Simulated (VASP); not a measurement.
# The band structure of 2H-MoTe₂ bilayer, by element

2H-MoTe₂ bilayer, a = 3.538 Å in the plane. An r²SCAN calculation by VASP (a plane-wave cutoff of 350 eV and 12 × 12 × 1 k-points). The size of the dots shows how much of each state lies on each element, as shares of the weight projected on atoms.

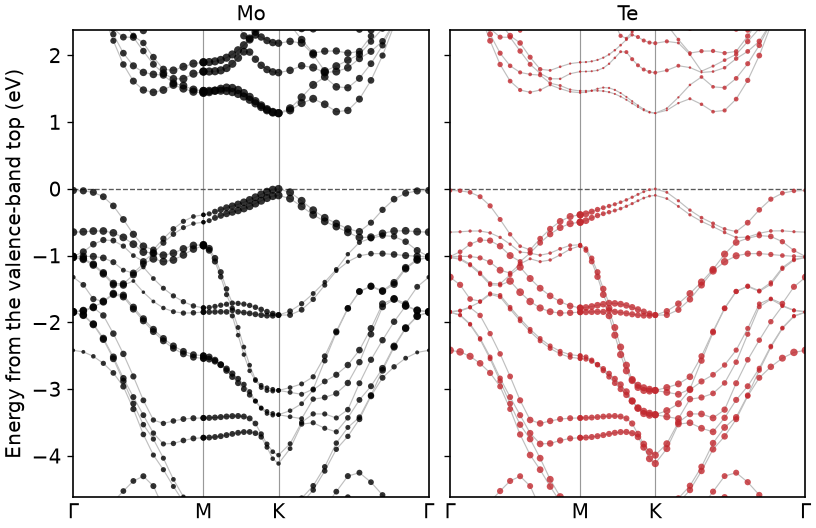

At the valence-band top, at K, 89 % of the weight lies on Mo and 11 % on Te. At the conduction-band bottom, at K, 94 % of the weight lies on Mo and 6 % on Te. Both band edges lie at K on this path. The smallest gap on the path, 1.14 eV, is a vertical one to within 0.01 eV. Spin–orbit coupling is left out.

Cost of the run (VASP, SCF and bands, r2SCAN+rVV10, Te2Mo, 6 atoms, k-mesh 12×12×1, cutoff 350 eV): 3.3 min of wall time on 4 MPI ranks of AMD EPYC 7R43 (Zen 3), shared host.
